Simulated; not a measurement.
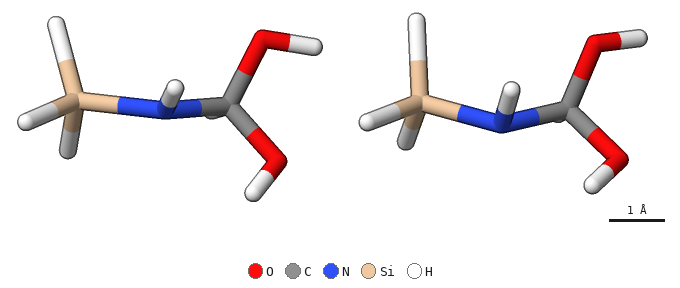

Two geometries of CH$_{7}$NO$_{2}$Si (coarse preliminary run), drawn at one scale. One is the start of a relaxation, the other its converged end. Style: stick. Shown at a tilt.

Method: RKS PBE-D4/def2-SVP. Settings: force threshold 0.03 eV/Å; at most 200 steps.

Which one is relaxed?

The left one is the relaxed one. The start comes from a force field. The largest move after the best rigid fit is that of an H atom, 0.44 Å. Largest moves by element: H 0.44 Å, N 0.28 Å, O 0.18 Å, Si 0.08 Å, C 0.07 Å. Near-neighbour distances that change, for instance: N–Si 1.643 → 1.761 Å, C–O 1.348 → 1.409 Å, H–O 0.928 → 0.977 Å, H–N 1.069 → 1.028 Å. Bond angles that change, for instance: Si–N–H 104.4° → 116.3°, C–N–H 98.5° → 109.7°, N–Si–H 109.8° → 115.5°. Among other motions, groups turn about C–O by about 30°. The energy falls by 68.4 kJ/mol in 8 geometry steps. Largest force component: 4.3 eV/Å at the start, 0.021 eV/Å at the end. Cost: 14 s on 4 threads of Arm Neoverse V1, with other jobs on the host.
